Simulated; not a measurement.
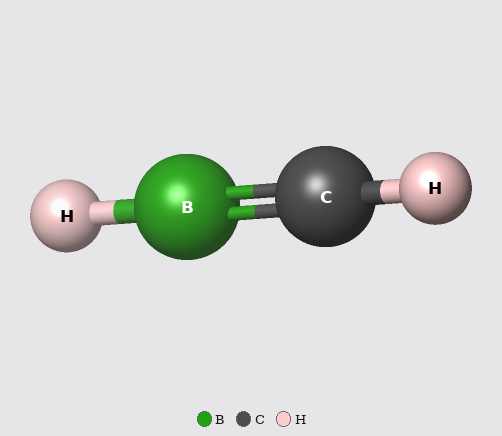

(Drawn from a calculation with the program.)

Rendered structure (ball-and-stick style). Double and triple bonds are drawn as two and three sticks.

State: neutral, doublet.

Which formula does it have?

CH2B, 4 atoms: 1 carbon, 2 hydrogen and 1 boron.

Give a SMILES string for it.

B=[CH]

Name functional groups in it.

Among them: B–H bond.

How many sets of symmetry-equivalent atoms are there?

4: 1 B, 1 C, 1 H, 1 H.

Count the bonded pairs by element.

1 C–B, 1 B–H, 1 C–H.

The PBE0-D4/def2-TZVP relaxation behind this (4 atoms in its input) took 25 s on 2 threads of Arm Neoverse V1. The host was shared with other jobs. The program was a development build.
